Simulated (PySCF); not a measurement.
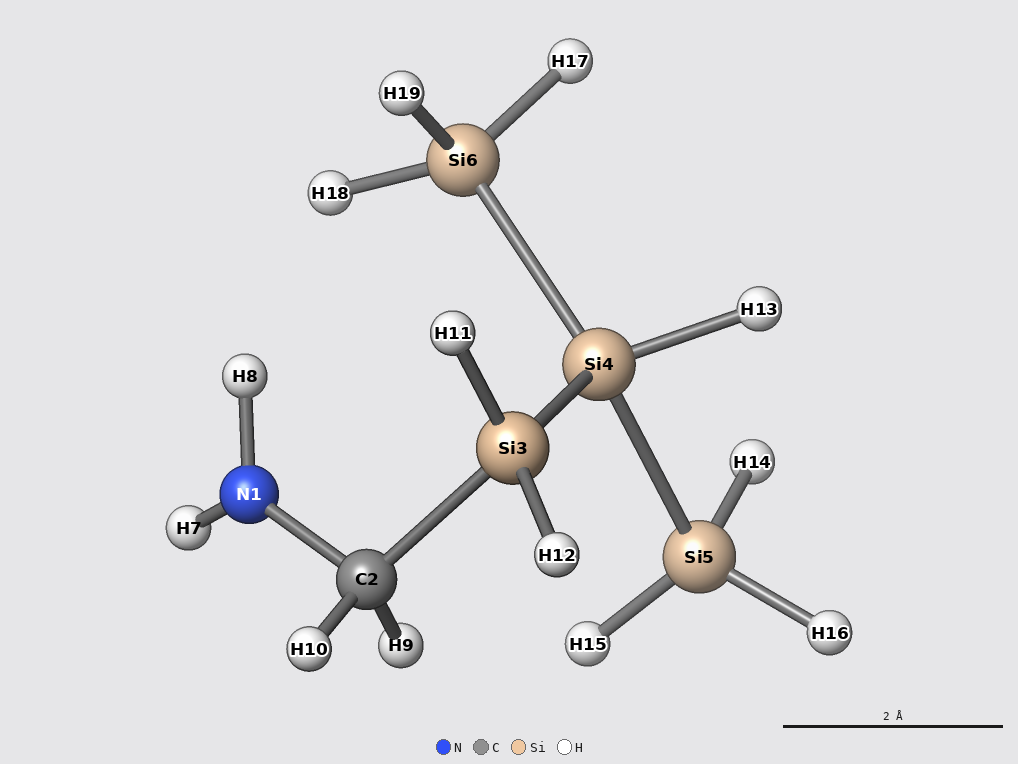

Numbered structure. Geometry: a frame of a GFN2-xTB molecular-dynamics simulation, not a minimum.

Give the bond lengths. Leave out bonds to hydrogen.

```
   bond  length (Å)   order
  N1–C2       1.529  single
 C2–Si3       1.884  single
Si3–Si4       2.256  single
Si4–Si5       2.354  single
Si4–Si6       2.482  single
```

The PBE0/pcSseg-1 NMR shielding run behind this (19 atoms in its input) took 82 s of wall time on one thread (processor not recorded).
